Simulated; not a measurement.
A series of calculations on CH5ClNPSi

### Relaxation

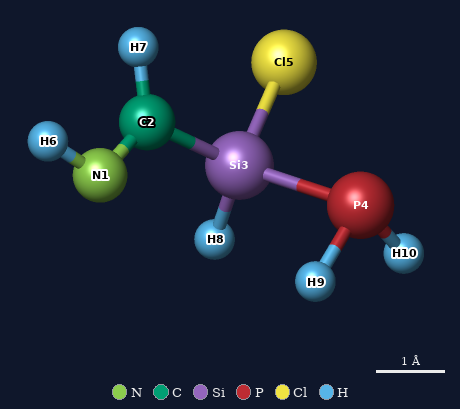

This is the input geometry for a relaxation of CH5ClNPSi. The picture is a ball-and-stick view, seen from a free direction.

The run was meant to prepare an end point of a later path (torsion) calculation, from a guessed geometry; whether the relaxed structure still is that end point isn't judged here.

Computed with RKS B3LYP/6-31G.

Input
```yaml
crystal:
  periodic: [false, false, false]
  atoms:
    - { symbol: "N", position_ang: [-1.8236, 0.873, 0.5864] }
    - { symbol: C, position_ang: [-0.6442, 0.7893, 0.9472] }
    - { symbol: Si, position_ang: [0.666, 0.25, -0.2557] }
    - { symbol: P, position_ang: [0.6428, -1.9313, -0.6071] }
    - { symbol: Cl, position_ang: [2.5467, 0.6357, 0.5478] }
    - { symbol: H, position_ang: [-2.4543, 1.2369, 1.3657] }
    - { symbol: H, position_ang: [-0.3101, 1.0024, 1.9908] }
    - { symbol: H, position_ang: [0.6883, 0.9625, -1.5612] }
    - { symbol: H, position_ang: [-0.6372, -1.8953, -1.2931] }
    - { symbol: H, position_ang: [1.4087, -1.9743, -1.718] }
basis:
  gaussian: { orbitals: "6-31G" }
hamiltonian:
  xc: b3lyp
relax:
  f_tol: 0.015
  max_steps: 40
```

Launched with:
```bash
dft run input.yaml --threads 1 --pin off --max-ram 2048MiB --backend cpu --events-out ev --progress --plain --runs-dir out
```

Where does the relaxation end?

After 7 accepted moves (8 points after the start) the energy has fallen by 13.1 kcal/mol. Largest force component: 4.3 eV/Å at the start, 0.0062 eV/Å at the end. The line search rejected the trial step at point 3 of the run, counted from 0. The largest move after the best rigid fit is that of H8, 0.18 Å. By element the largest moves are H 0.18 Å, P 0.15 Å, Cl 0.15 Å, C 0.09 Å, Si 0.05 Å, N 0.02 Å. Some distances before and after: Si3–P4 2.210 → 2.339 Å, Si3–Cl5 2.081 → 2.208 Å, P4–H10 1.350 → 1.450 Å, C2–Si3 1.859 → 1.913 Å. Among the angles between lasting bonds that change: P4–Si3–H8 109.5° → 115.9°, C2–Si3–H8 116.1° → 110.9°, N1–C2–Si3 120.2° → 115.5°. The run took 53 s on 1 thread of Arm Neoverse V1 (shared host), peak memory 0.19 GiB.

Step by step:

```tsv
step	E − E(0), kcal/mol	largest force component, eV/Å	note
0	0.00	4.2925	
1	-10.17	0.9287	
2	-11.54	0.8673	
3	-11.42	1.2486	rejected
4	-12.97	0.2867	
5	-13.07	0.1610	
6	-13.09	0.1063	
7	-13.10	0.0351	
8	-13.10	0.0062
```

The structure at the end:

```xyz
10

N    -1.8188    0.8825    0.5975
C    -0.6033    0.8359    1.0122
Si    0.6890    0.2776   -0.2837
P     0.5367   -2.0361   -0.5894
Cl    2.6749    0.6953    0.5865
H    -2.5129    1.1735    1.3040
H    -0.2694    1.0732    2.0309
H     0.5928    1.1084   -1.5260
H    -0.6548   -1.9637   -1.4145
H     1.4489   -2.0976   -1.7147
```

The end point in the same view:

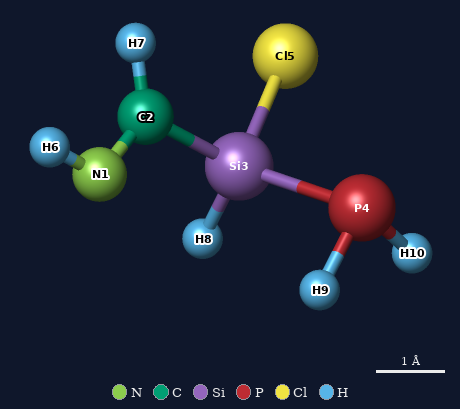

### Relaxation

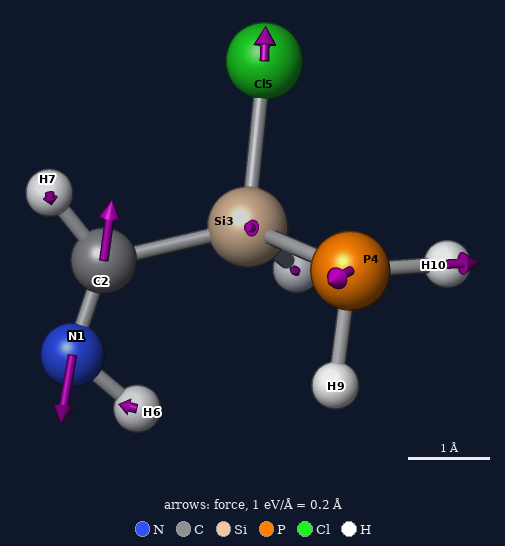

Starting geometry of CH5ClNPSi with the computed forces as purple arrows. The picture is a ball-and-stick view, seen at a tilt.

The run was meant to prepare an end point of a later path (torsion) calculation, from a guessed geometry; whether the relaxed structure still is that end point isn't judged here.

The calculation used RKS B3LYP/6-31G. Set-up: no spin polarisation; force threshold 0.015 eV/Å; at most 40 steps.

Question: What follows when this structure is relaxed?

Answer: It isn't relaxed: the largest force vector, on the N atom, is 4.39 eV/Å. The final displacements have little in common with the starting forces (cosine between the two patterns 0.06). After 24 geometry steps the energy has fallen by 0.716 eV. The largest force component goes from 4.3 to 0.011 eV/Å. An H atom moves most after the best rigid fit: 1.20 Å. Largest moves by element: H 1.20 Å, N 0.52 Å, Cl 0.40 Å, P 0.33 Å, C 0.19 Å, Si 0.16 Å. Some distances before and after: P–Si 2.210 → 2.342 Å, Cl–Si 2.081 → 2.206 Å, H–P 1.350 → 1.449 Å, C–Si 1.859 → 1.925 Å. Among the angles between lasting bonds that change: C–Si–H 116.1° → 107.5°, P–Si–H 109.5° → 116.3°, N–C–H 123.1° → 117.0°. Among other motions, groups turn about C–Si by about 50°. Cost: 2.3 min on 1 thread of Arm Neoverse V1, with other jobs on the host, peak memory 0.19 GiB.

### Path

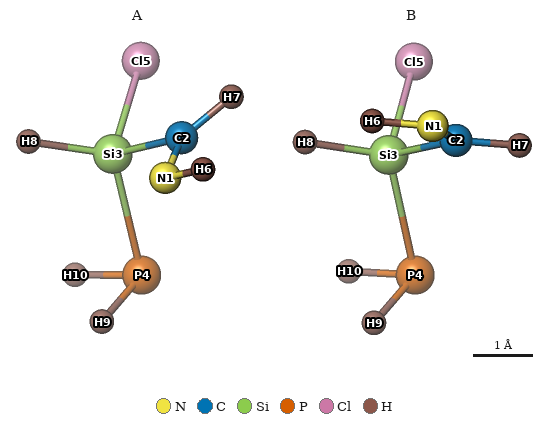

The two relaxed end points of a path for CH$_{5}$ClNPSi. A ball-and-stick model, seen from a free direction.

Level of theory: RKS B3LYP/6-31G.

Run with 7 movable images; climbing image; force threshold 0.05 eV/Å; iteration limit 56.

Start:
```xyz
10

N    -1.8185    0.8831    0.5975
C    -0.6031    0.8360    1.0123
Si    0.6891    0.2774   -0.2836
P     0.5360   -2.0362   -0.5897
Cl    2.6751    0.6943    0.5868
H    -2.5126    1.1741    1.3039
H    -0.2692    1.0730    2.0311
H     0.5933    1.1084   -1.5258
H    -0.6554   -1.9633   -1.4149
H     1.4484   -2.0979   -1.7149
```

End:
```xyz
10

N    -1.7286    1.3645    1.1706
C    -0.6906    0.6074    1.2366
Si    0.5255    0.2394   -0.2095
P     0.7473   -2.0663   -0.5566
Cl    2.5317    0.9813    0.3295
H    -1.8798    1.8130    0.2520
H    -0.4893    0.1234    2.1943
H     0.0787    1.0521   -1.3937
H    -0.5267   -2.2117   -1.2395
H     1.5148   -1.9543   -1.7809
```

Predict the minimum-energy path and its barrier.

Answer. Forward barrier 22.6 kcal/mol, backward barrier 21.6 kcal/mol, with image 3 at the top; the reaction energy is +1.0 kcal/mol. The motion is an in-plane inversion: the angle C2–N1–H6 opens from 115° to 178° on the way and closes on the other side (115° at the end). No bond forms or breaks between the ends. Bond angles that change up to the highest image, for instance: C2–N1–H6 115.2° → 178.3°, N1–C2–Si3 115.5° → 120.0°. The band is converged. At the top, the vibrational analysis gives one imaginary mode (1048i cm⁻¹), as a transition state must have.

Energies of the converged images:

```
image  path (Å)  E (kcal/mol)
    0      0.00           0.0
    1      0.40           0.3
    2      0.81           7.6
    3      1.21          22.6
    4      1.61           7.6
    5      2.02           1.8
    6      2.42           1.4
    7      2.83           1.1
    8      3.23           1.0
```

The geometry at the top of the path:

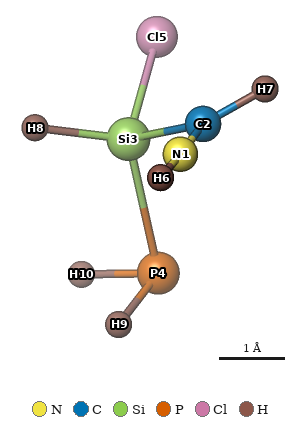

The run took 8.6 min on 1 thread of Arm Neoverse V1, on a shared host, peak memory 0.17 GiB.
